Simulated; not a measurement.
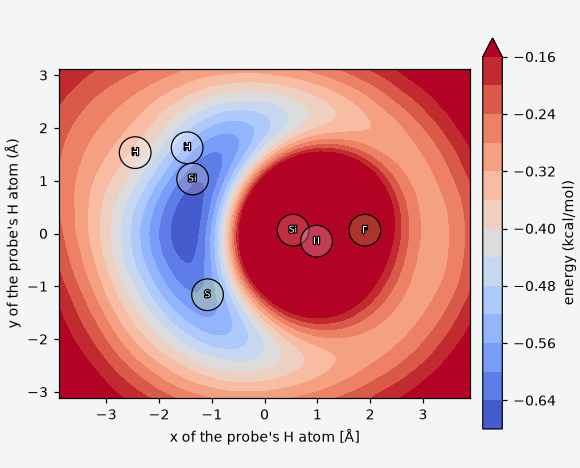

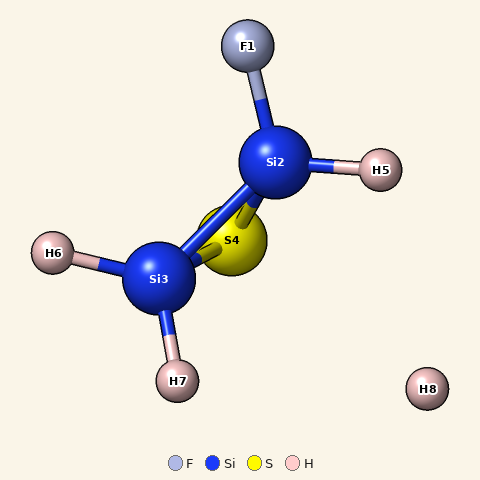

Energy landscape of FH₃SSi₂ (SMILES F[SiH]1[SiH2]S1) with the probe H. The probe is moved over a plane parallel to the molecule's main plane, 3.70 Å above it. The first coordinate is: x of the probe's H atom; the second: y of the probe's H atom. Nothing is relaxed (molecule and probe rigid). Grid: 21 × 17 points. Points are written as (first, second). All energies are given in kcal/mol relative to molecule and probe far apart, each relaxed in its own basis (no counterpoise correction). Level of theory: UKS PBE-D4/def2-SVP.

In the figure: filled contours, labelled circles for the molecule's atoms, projected on the plane, one colour for all values above the top of the scale. Between grid points the surface is interpolated. The second picture is the structure at the lowest point.

> Where are the wells?

The lowest grid point is at (−1.56 Å, 0.00 Å) [nearest 1 H at 3.07 Å], −0.66 kcal/mol from molecule and probe far apart, each relaxed in its own basis (no counterpoise correction). The highest grid point, (0.78 Å, 0.39 Å) [nearest 1 H at 1.80 Å], lies 1.17 kcal/mol above the lowest. Fitted over the points near the minimum, the curvatures are about 0.0043 and 0.032 eV/Å² along the soft and the stiff direction.

Grid values (kcal/mol):

| y of the probe's H atom ↓, x of the probe's H atom → | −3.90 | −3.12 | −2.34 | −1.56 | −0.78 | 0.00 | 0.78 | 1.56 | 2.34 | 3.12 | 3.90 |
| --- | --- | --- | --- | --- | --- | --- | --- | --- | --- | --- | --- |
| 3.12 | −0.15 | −0.20 | −0.24 | −0.28 | −0.30 | −0.30 | −0.28 | −0.23 | −0.17 | −0.11 | −0.07 |
| 2.34 | −0.20 | −0.26 | −0.32 | −0.40 | −0.47 | −0.47 | −0.40 | −0.34 | −0.27 | −0.19 | −0.11 |
| 1.56 | −0.23 | −0.31 | −0.39 | −0.53 | −0.60 | −0.41 | −0.19 | −0.20 | −0.29 | −0.26 | −0.16 |
| 0.78 | −0.24 | −0.35 | −0.48 | −0.63 | −0.53 | 0.05 | 0.39 | 0.17 | −0.16 | −0.29 | −0.21 |
| 0.00 | −0.23 | −0.36 | −0.53 | −0.66 | −0.42 | 0.31 | 0.42 | 0.12 | −0.12 | −0.29 | −0.23 |
| −0.78 | −0.19 | −0.33 | −0.49 | −0.62 | −0.48 | 0.05 | 0.17 | −0.02 | −0.19 | −0.30 | −0.21 |
| −1.56 | −0.15 | −0.26 | −0.40 | −0.53 | −0.55 | −0.34 | −0.15 | −0.19 | −0.28 | −0.27 | −0.17 |
| −2.34 | −0.11 | −0.19 | −0.30 | −0.39 | −0.45 | −0.43 | −0.36 | −0.31 | −0.27 | −0.20 | −0.12 |
| −3.12 | −0.07 | −0.12 | −0.19 | −0.25 | −0.29 | −0.29 | −0.27 | −0.23 | −0.18 | −0.12 | −0.07 |

The table holds every second grid line.

The input of one point:

```yaml
crystal:
  periodic: [false, false, false]
  atoms:
    - { symbol: F, position_ang: [1.900693, 0.062898, -0.332183] }
    - { symbol: Si, position_ang: [0.541942, 0.063829, 0.585786] }
    - { symbol: Si, position_ang: [-1.36219, 1.033056, -0.141652] }
    - { symbol: S, position_ang: [-1.080445, -1.159784, -0.111951] }
    - { symbol: H, position_ang: [0.98504, -0.144732, 1.997915] }
    - { symbol: H, position_ang: [-1.466502, 1.624572, -1.516379] }
    - { symbol: H, position_ang: [-2.450683, 1.532692, 0.763718] }
    - { symbol: H, position_ang: [-1.56, 0.0, 3.7] }
magnetization:
  spin_polarized: true
  initial_magnetization: 1
basis:
  gaussian: { orbitals: def2-SVP }
hamiltonian:
  xc: pbe
  dispersion: d4
output:
  forces: true
```

Each point was launched as `dft run input.yaml --threads 1 --pin off --max-ram 2560MiB --backend cpu --events-out ev --progress --plain --runs-dir out`. Time for the 357 points that were run: 53 min on 1 thread of Arm Neoverse N1 (shared host).
